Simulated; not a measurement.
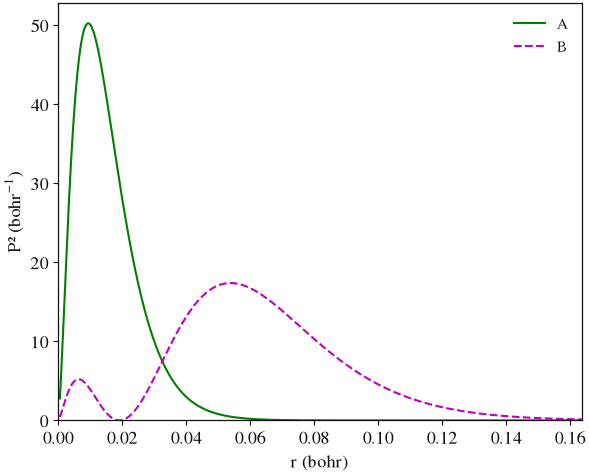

The polonium ion Po⁸⁰⁺ in the configuration [He] 2s2. Theory: scalar-relativistic Kohn-Sham, r2SCAN, spin-polarised, spherical densities, finite nucleus (computed with the in-house radial solver).

```
Z 84
configuration [He] 2s2 2p0 3s0
relativity scalar-relativistic
functional r2scan,r2scan
spin polarised
nucleus finite rms 5.5628 fm
c 137.035999084
```

The plot shows the radial probability densities P² of 1s and 2s.

### Which curve belongs to which orbital?

A is 1s; B is 2s. 1s: outer maximum at 0.00946 bohr, ⟨r⟩ = 0.0155 bohr, 0 nodes, eigenvalue −103.9 keV; 2s: outer maximum at 0.0539 bohr, ⟨r⟩ = 0.0630 bohr, 1 node, eigenvalue −25.93 keV.

Cost: the run behind this took 0.05 s on one thread (processor not recorded).
